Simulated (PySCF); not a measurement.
**NMR shielding calculation of C₅H₇GeNO**

C₅H₇GeNO, computed with GIAO PBE0/pcSseg-1 NMR shielding, non-relativistic, gas phase (PySCF 2.14.0).

The geometry comes from this level: GFN2-xTB. Figures and captions count atoms from 1; the log counts them from 0 in places.

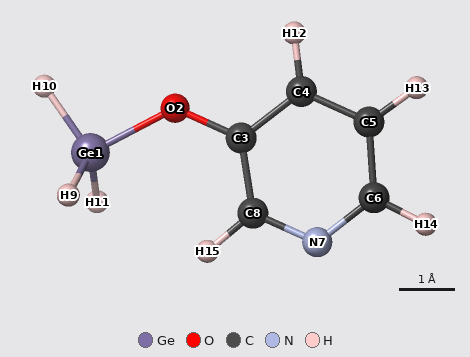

The input geometry (ball-and-stick view, seen at a tilt; atoms are numbered from 1 in the order of the input). Sticks mark near contacts.

### Input
```
{"job": {"kind": "nmr", "xc": "PBE0", "basis": "pcSseg-1"}, "charge": 0, "multiplicity": 1}
Ge     2.858279    -0.307937    -0.167841
O      1.321359    -0.547138     0.663087
C      0.082494    -0.167626     0.284798
C     -0.998702    -0.492252     1.103302
C     -2.266492    -0.096198     0.719231
C     -2.413585     0.607419    -0.467487
N     -1.394190     0.913406    -1.250590
C     -0.185637     0.537309    -0.886111
H      3.121174     1.160129    -0.334849
H      3.750080    -0.960217     0.828074
H      2.823645    -1.009261    -1.493538
H     -0.824349    -1.043385     2.015518
H     -3.124659    -0.330568     1.329924
H     -3.383538     0.939807    -0.810441
H      0.629709     0.804504    -1.554988
```

The first line tells a small driver script what to run in PySCF; the rest is the geometry in Å.

Command:
```bash
OMP_NUM_THREADS=1 python <driver script> task.json out
```

### What the program printed
```
coarse grid: 60920 points
cycle   1  E = -2400.7035413848  dE =  8.143e-01  |g| = 1.066e+00  |ddm| = 3.897e+00
cycle   2  E = -2400.5500878916  dE =  1.535e-01  |g| = 1.384e+00  |ddm| = 1.608e+00
cycle   3  E = -2400.8101027181  dE = -2.600e-01  |g| = 2.687e-01  |ddm| = 1.123e+00
cycle   4  E = -2400.8224088900  dE = -1.231e-02  |g| = 7.748e-02  |ddm| = 2.428e-01
cycle   5  E = -2400.8232276552  dE = -8.188e-04  |g| = 2.539e-02  |ddm| = 7.712e-02
cycle   6  E = -2400.8233787068  dE = -1.511e-04  |g| = 7.365e-03  |ddm| = 3.008e-02
cycle   7  E = -2400.8233907314  dE = -1.202e-05  |g| = 1.187e-03  |ddm| = 7.946e-03
cycle   8  E = -2400.8233910144  dE = -2.831e-07  |g| = 6.269e-04  |ddm| = 1.777e-03
final grid: 128888 points
cycle   9  E = -2400.8234338097  dE =  1.536e-07  |g| = 1.052e-03  |ddm| = 2.352e-03
cycle  10  E = -2400.8234331262  dE =  6.835e-07  |g| = 1.894e-03  |ddm| = 2.766e-03
cycle  11  E = -2400.8234341058  dE = -9.796e-07  |g| = 1.374e-04  |ddm| = 1.834e-03
cycle  12  E = -2400.8234341098  dE = -4.046e-09  |g| = 1.331e-05  |ddm| = 1.165e-04
cycle  13  E = -2400.8234341099  dE = -3.456e-11  |g| = 8.157e-06  |ddm| = 1.942e-05
```

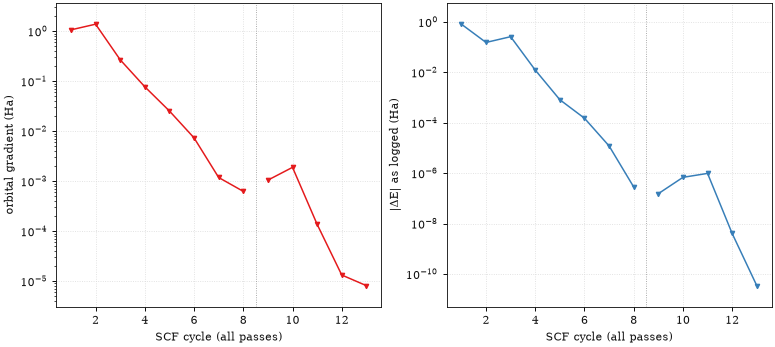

Convergence of the self-consistent field: orbital gradient and size of the energy change against the SCF cycle. The dotted line marks the change from a coarse to the final integration grid. The first 8 cycles use a coarse grid, the final grid takes over at cycle 9, and the field converges after 13 cycles in all.

```
converged SCF energy = -2400.8234341099

GIAO shielding tensors (ppm)
atom      isotropic    diamagn.    paramagn.     s11        s22        s33       span
  0 Ge    1419.855    2756.305   -1336.450   1316.610   1322.040   1620.915    304.305
  1 O      253.123     405.860    -152.737    174.464    266.592    318.312    143.847
  2 C       25.543     255.842    -230.300    -65.922     21.048    121.501    187.423
  3 C       55.332     251.844    -196.512    -37.220     36.663    166.554    203.775
  4 C       57.776     257.758    -199.982    -54.832     54.117    174.042    228.874
  5 C       39.736     251.324    -211.588    -65.832     35.830    149.211    215.044
  6 N      -94.710     330.978    -425.687   -410.939   -172.196    299.007    709.946
  7 C       46.561     254.855    -208.294    -43.446     47.113    136.018    179.464
  8 H       26.431      28.765      -2.335     20.143     22.080     37.069     16.926
  9 H       26.764      28.548      -1.784     19.345     22.808     38.140     18.795
 10 H       26.472      28.770      -2.298     20.227     22.060     37.130     16.903
 11 H       24.180      31.957      -7.777     20.423     23.479     28.637      8.213
 12 H       24.351      30.397      -6.046     21.526     23.852     27.674      6.147
 13 H       23.205      28.953      -5.748     19.319     23.669     26.627      7.308
 14 H       23.433      32.874      -9.441     18.375     22.275     29.650     11.275
```

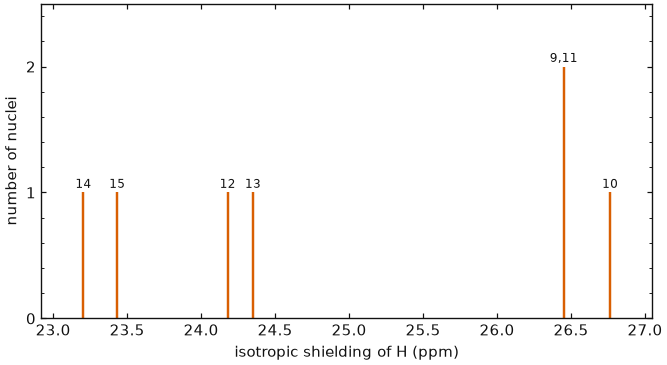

Isotropic shieldings of the hydrogen nuclei in this fixed geometry, labelled by atom number; shielding grows to the right, so chemical shift grows to the left. The least shielded is H14 (23.2 ppm), the most shielded H10 (26.8 ppm).

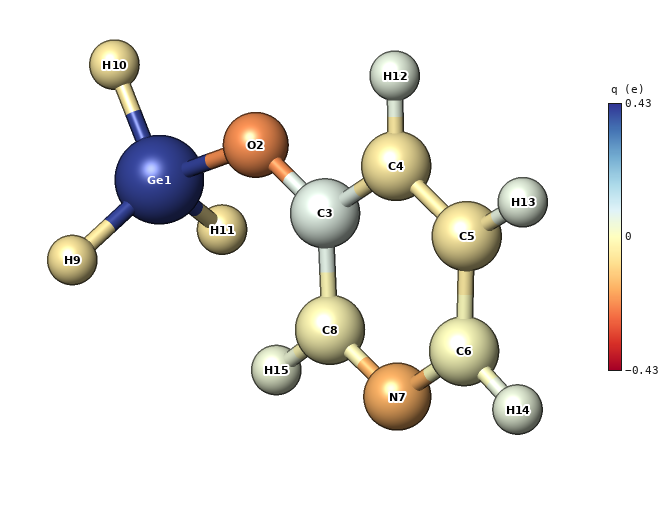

Hirshfeld charges, as the colour of each atom (ball-and-stick view, seen at a tilt; atoms are numbered from 1 in the order of the input). By element: Ge +0.41, O −0.21, C −0.05 to +0.07, N −0.16 and H −0.06 to +0.06 e.

### Results in brief

```json
{"quantity": "outcome", "value": "converged"}
{"quantity": "total energy", "value": "−2400.823434 hartree"}
{"quantity": "HOMO", "value": "−6.86 eV"}
{"quantity": "LUMO", "value": "−0.68 eV"}
{"quantity": "dipole moment", "value": "2.06 D"}
{"quantity": "isotropic shielding, Ge", "value": "1419.9 ppm"}
{"quantity": "isotropic shielding, O", "value": "253.1 ppm"}
{"quantity": "isotropic shielding, C", "value": "25.5 to 57.8 ppm"}
{"quantity": "isotropic shielding, N", "value": "−94.7 ppm"}
{"quantity": "isotropic shielding, H", "value": "23.2 to 26.8 ppm"}
{"quantity": "hardware", "value": "1 CPU thread, shared host"}
{"quantity": "wall time", "value": "30 s"}
{"quantity": "peak memory", "value": "0.93 GiB"}
```

### Remarks

Spin–orbit coupling is left out, which matters for the heavy atoms.

Hardware: one thread of Arm Neoverse V2. The machine was shared with other jobs.
